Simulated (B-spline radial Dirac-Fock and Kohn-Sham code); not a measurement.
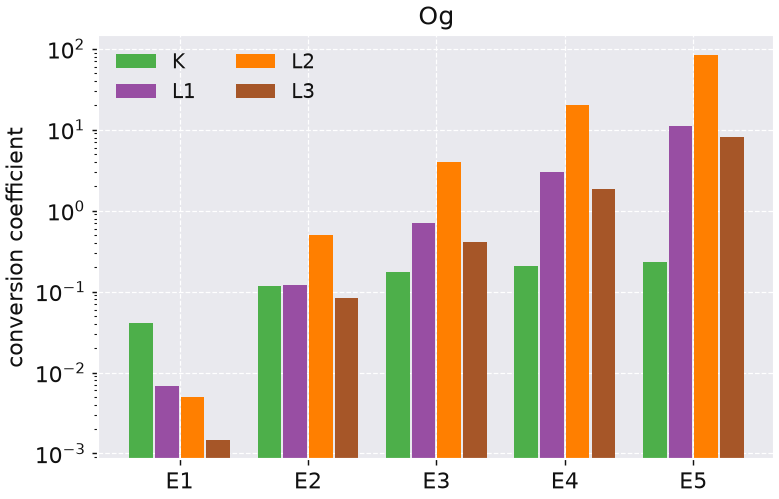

Internal conversion coefficients by shell for electric multipoles at a transition energy of 328 keV (K and L shells). System: oganesson (Z = 118). Level of theory: a Dirac–Hartree–Slater potential of the neutral atom, no hole, surface-current nucleus; calculated with a B-spline radial atomic code.

What are the L1 : L2 : L3 ratios for E1?

Answer. 4.65 : 3.35 : 1.
